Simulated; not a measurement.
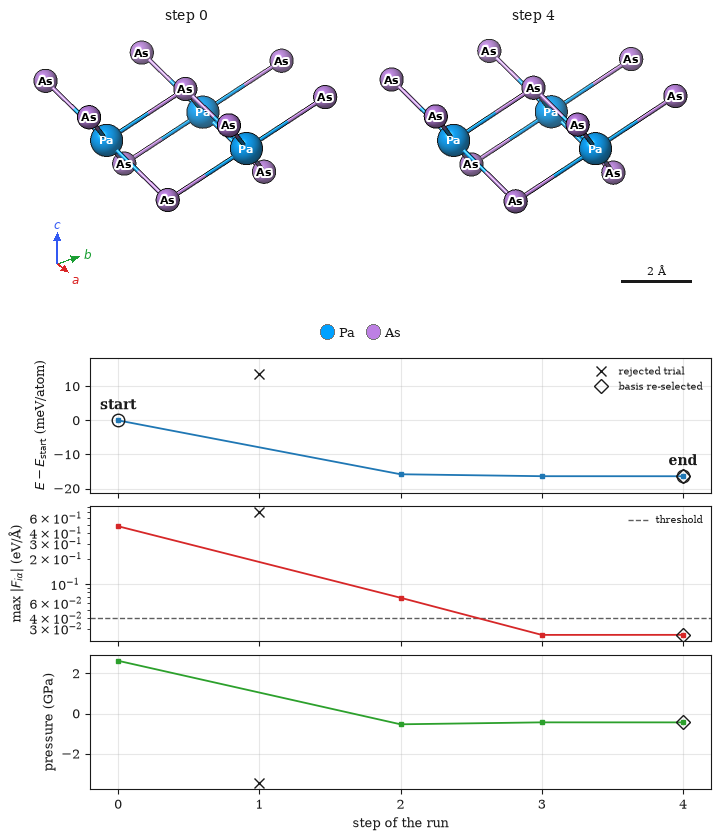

First and last geometry of a relaxation of a crystal of PaAs$_{2}$ (built on the CdI2 type), with the history of the run. The picture is a ball-and-stick view of the atoms within 4.2 Å of the atom that moves most (axes of the cell of the calculation), seen slightly off an axis.

Case: volume 36.219 Å^3/atom.

Level of theory: DFT PBEsol, scalar-relativistic, plane waves, PAW.

The input:
```yaml
crystal:
  lattice:
    - [4.1434110287, 1.0e-10, 0.0]
    - [-2.0717055144, 3.5882992091, 0.0]
    - [0.0, 0.0, 7.3083111607]
  atoms:
    - { symbol: Pa, position: [0.0, 0.0, 0.0], spin: 0.05 }
    - { symbol: As, position: [0.3333333333, 0.6666666667, 0.1839197284] }
    - { symbol: As, position: [0.6666666667, 0.3333333333, 0.8160802716] }
basis:
  ecutwfc: 420
  ecutrho_ratio: 4
kpoints:
  mp_grid: { grid: [8, 8, 4] }
hamiltonian:
  xc: pbesol
scf:
  occupations: { method: gaussian, width: 0.05 }
output:
  forces: true
  stress: true
  eigenvalues: true
  populations: true
magnetization:
  spin_polarized: true
relax:
  f_tol: 0.04
  max_steps: 40
  cell: { stress_tol: 0.4, fix: [volume] }
```

Question: What do the curves and the structures tell?

Answer: It converged. After 2 accepted moves (4 points after the start) the energy has fallen by 16.4 meV per atom. Largest force component: 0.48 eV/Å at the start, 0.025 eV/Å at the end. Pressure: 2.63 GPa at the start and −0.44 GPa at the end. The line search rejected the trial step at point 1 of the run, counted from 0. At 1 point the geometry stayed and the basis and grid were re-selected for the new cell (energy shift of less than 0.05 meV per atom at most each time). The largest moves relative to the cell, 0.072 Å, are those of As2 and As3. As2 goes along +c. Pa stays in place. The drawn cell changes at constant volume: a = b 4.143 → 4.204 Å (+1.5 %), c 7.308 → 7.099 Å (−2.9 %). Near-neighbour distances that change, for instance: Pa1–As2 2.744 → 2.791 Å. The space group stays P-3m1 (No. 164). The program noted that the starting moments weren't kept. The run took of the order of 100 core-seconds on a shared host.

```tsv
step	E − E(0), meV/atom	largest force component, eV/Å	pressure, GPa	note
0	0.00	0.4798	2.63	
1	13.58	0.6991	-3.48	rejected
2	-15.82	0.0693	-0.53	
3	-16.39	0.0254	-0.44	
4	-16.40	0.0254	-0.44	same geometry, new basis
```
